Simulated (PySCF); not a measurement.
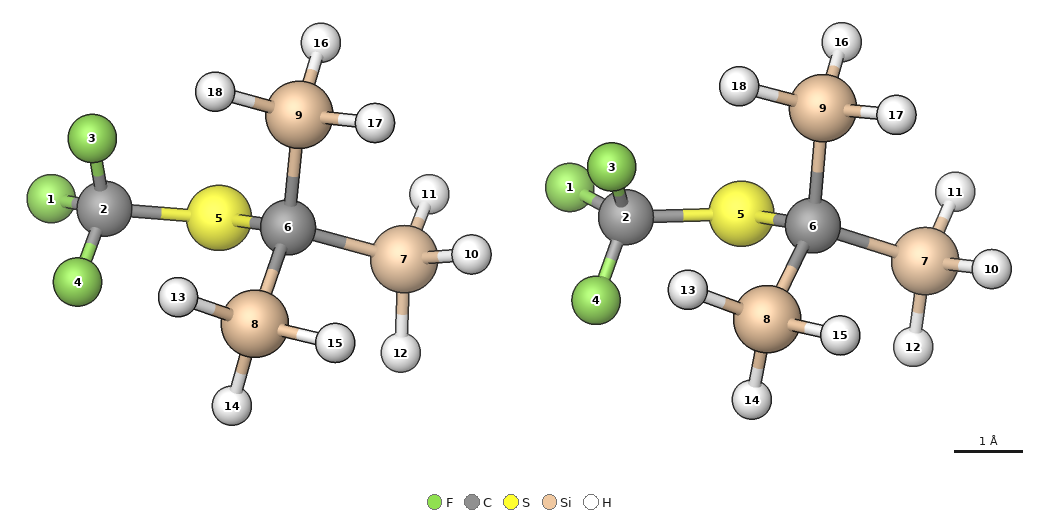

Two geometries of C2H9F3SSi3, drawn at one scale. One is the start of a relaxation, the other its converged end. A ball-and-stick model, seen face on.

Method: PBE0-D3(BJ)/def2-SVP geometry optimisation, gas phase (PySCF). 

### Which of the two is the end point?

The left one is the relaxed one. The start comes from GFN2-xTB. Its atoms were then displaced at random by about 0.01 Å. Over 10 geometry steps the energy falls by 0.244 eV. F3 moves most after the best rigid fit: 0.54 Å. By element the largest moves are F 0.54 Å, H 0.27 Å, C 0.14 Å, Si 0.12 Å, S 0.10 Å. Near-neighbour distances that change, for instance: Si8–H13 1.440 → 1.491 Å, Si8–H14 1.449 → 1.490 Å, Si7–H12 1.455 → 1.493 Å, F1–C2 1.363 → 1.326 Å. Bond angles that change, for instance: Si7–C6–Si8 110.9° → 105.8°, S5–C6–Si8 110.5° → 114.8°, S5–C6–Si9 108.0° → 112.1°. The run took 6.6 min on 1 thread of Arm Neoverse N1, with other jobs on the host.
